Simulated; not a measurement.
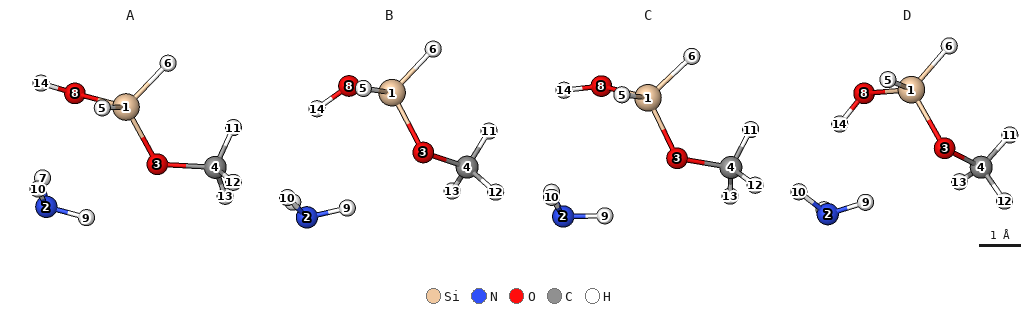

4 geometries from one relaxation of CH9NO2Si, in shuffled order. Style: ball-and-stick. Shown face on.

The run was meant to prepare an end point of a later path (reaction) calculation, from a guessed geometry; whether the relaxed structure still is that end point isn't judged here.

These are results of RKS PBE0-D4/6-31G*, not measurements. Set-up: no spin polarisation; force threshold 0.03 eV/Å; at most 50 steps.

### Order the frames from highest to lowest energy.

A, C, B, D. They are steps 0, 7, 13, 25, at +25.2 kJ/mol, +10.1 kJ/mol, +3.10 kJ/mol relative to the last. The largest move after the best rigid fit is that of H14, 1.14 Å. By element the largest moves are H 1.14 Å, O 0.99 Å, Si 0.55 Å, C 0.27 Å, N 0.23 Å. Among the contacts that change: Si1–O8 1.722 → 1.654 Å, C4–H12 1.105 → 1.093 Å, O3–C4 1.425 → 1.416 Å, Si1–H5 1.493 → 1.485 Å. Among the angles between lasting bonds that change: O3–Si1–H5 113.6° → 103.4°, O3–Si1–H6 105.9° → 110.7°, H7–N2–H9 105.9° → 110.1°. Among other motions, groups turn about Si1–O8 by about 75°, O3–C4 by about 75°, Si1–O3 by about 60°. The energy falls by 25.2 kJ/mol in 20 accepted moves (25 points after the start). The largest force component goes from 1.2 to 0.013 eV/Å. The line search rejected the trial steps at points 2, 6, 12, 21, 24 of the run, counted from 0. The run took 2.2 min on 2 threads of Arm Neoverse N1, on a shared host, peak memory 0.21 GiB.

Limits of the set-up: the start holds two separate molecules, 2.2 Å apart at their closest, whose relative position is a soft coordinate.
